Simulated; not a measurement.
```
CELL_PARAMETERS angstrom
3.24044 0.00000 0.00000
0.00000 3.24044 0.00000
0.00000 0.00000 6.48089
ATOMIC_POSITIONS crystal
W 0.00000 0.00000 0.00000
S 0.50000 0.50000 0.25000
W 0.00000 0.00000 0.50000
S 0.50000 0.50000 0.75000
```

Space group Pm-3m (the run itself found P4/mmm); started from the CsCl (B2) prototype, which need not be the ambient phase; computed pressure about 14 GPa in this cell; Hubbard U of 6.2 eV on W d only; the program warned that a lower state may break the symmetry; spin-polarised.

These are results of an electronic-structure code, DFT PBE+U, scalar-relativistic, plane waves, PAW, not measurements.

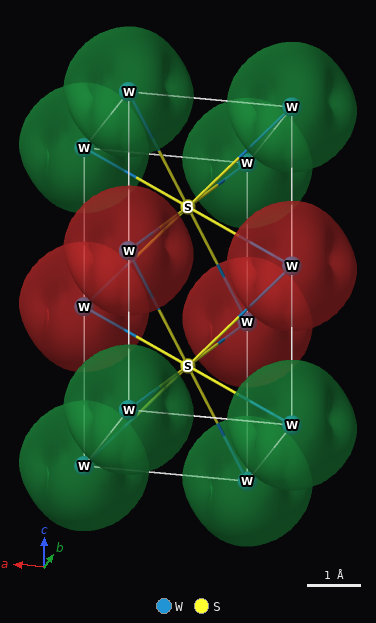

WS. Isosurfaces of the magnetisation density (up minus down) at +0.15 (green) and −0.15 e/Å³ (red), seen at an oblique angle. Sticks mark near contacts.

Core electrons are frozen (PAW), and the valence fields are smoothed inside the atomic spheres.

### Where is the spin, and how is it ordered?

The largest spin moments sit on W: +2.6 μB and −2.6 μB in one cell of 4 atoms: antiferromagnetic in this solution, which needn't be the ground state, with some nearest magnetic neighbours parallel and some opposed. The cell of the calculation (4 atoms) carries 0.0 μB of net spin moment.

The PBE+U single point behind this (4 atoms in its input) took 6 min of wall time on one thread of AMD EPYC (Zen 3), with a peak memory of 1.1 GiB. Command: `dft run input.yaml --threads 1 --pin off --max-ram 2560MiB --backend cpu --events-out ev --progress --plain --runs-dir out`. The host was shared with other jobs. The program was a development build.
